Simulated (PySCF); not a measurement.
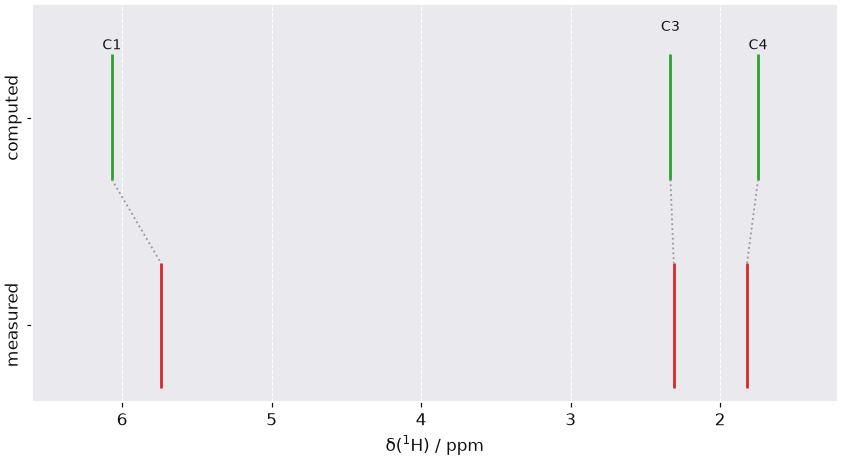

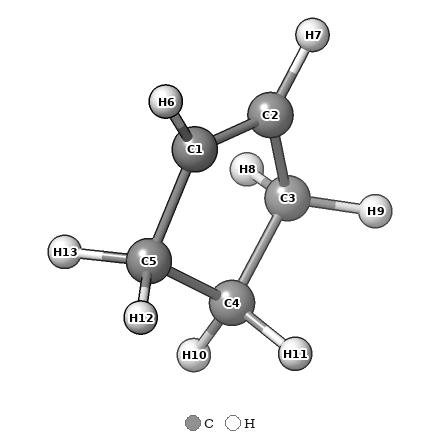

¹H shifts of C₅H₈, SMILES C1=CCCC1 against TMS: GIAO PBE0/pcSseg-1 (IEF-PCM dichloromethane) (PySCF) for one gas-phase conformer (PBE0-D3(BJ)/def2-SVP, like atoms averaged; labels name one atom bearing the H of each set) above, published measurements (solution) below; dotted lines join the same nuclei. Only nuclei with a measured value are shown, one named for each set of like atoms.

Q: Is the order of the signals reproduced?

A: Yes, no dotted lines cross.

Q: Give the values.

A:
| nucleus | computed | measured |
| --- | --- | --- |
| H on C1 | 6.07 | 5.74 |
| H on C3 | 2.33 | 2.31 |
| H on C4 | 1.75 | 1.82 |

Run time: the PBE0/pcSseg-1 NMR shielding run behind this (13 atoms in its input) took 12 s on one thread of Intel Xeon Platinum 8259CL, with a peak memory of 0.7 GiB. The host was shared with other jobs, which can slow a run.
